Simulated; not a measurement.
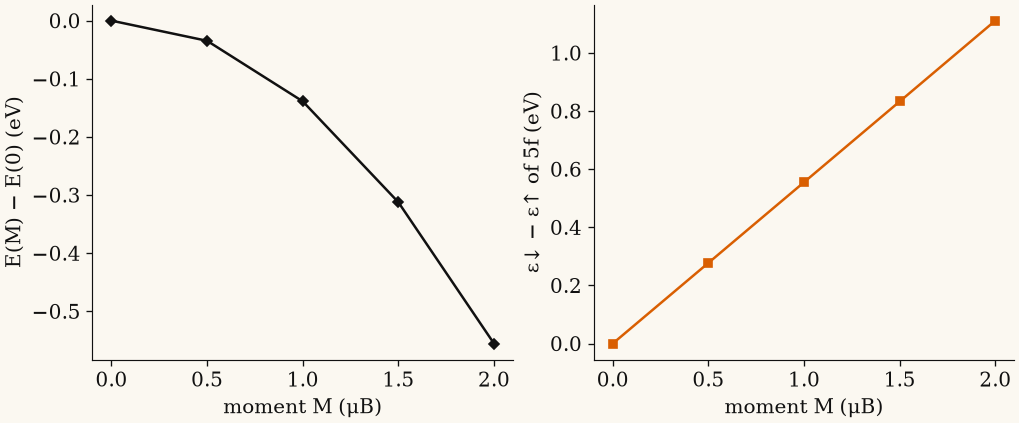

For Pa³⁺ in [Rn] 5f2, the spin moment of the 5f shell is fixed at a series of values. Method: scalar-relativistic Kohn-Sham, PBE, spin-polarised, spherical densities, finite nucleus; computed with the in-house radial solver. The plot shows the energy and the exchange splitting.

**Describe both curves.**

The energy falls with the moment, to −0.555 eV at M = 2 μB, the largest moment run, in line with Hund's first rule (at fractional spins the functional's fractional-spin error adds to the fall). A fit E = −I M²/4 gives an exchange integral I of about 0.56 eV, and the exchange splitting grows nearly in proportion to M, to 1.11 eV (0.56 eV per μB).

Run times: 5 timed runs behind this took 0.42 to 0.43 s of wall time each (median 0.43 s), on one thread (processor not recorded).
